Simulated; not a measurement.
# Na on Zr(0001): the work function

The potential energy of an electron, averaged over planes parallel to the surface, for a clean slab of Zr(0001) and one with Na on its upper face (PBE). Zero is each slab's Fermi level.

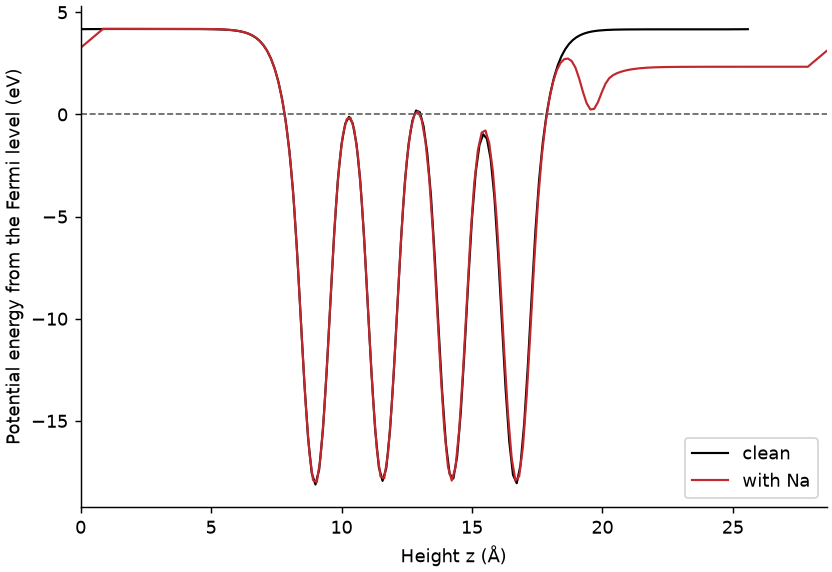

There is one Na atom to 36.1 Å² of surface. Na lowers the work function of the covered face from 4.17 to 2.33 eV; the bare lower face of the same slab stays at 4.19 eV. A drop means that the layer carries a dipole with its positive end outwards, of 0.37 e Å for each adsorbate. The slopes at the cell's edges are the counter-step of the dipole correction.

Unless a measurement is named, the values are calculated.

Measured cost of the runs behind these results (PBE, cutoff 420 eV), all on 4 threads of Intel Xeon Platinum 8375C at 2.90GHz (Ice Lake), shared host:

| run | formula | atoms | k-mesh | wall time |
| --- | --- | --- | --- | --- |
| relaxation of atoms | Zr | 4 | 11×11×1 | 14 s |
| relaxation of atoms and DOS | NaZr16 | 17 | 6×6×1 | 2.9 min |
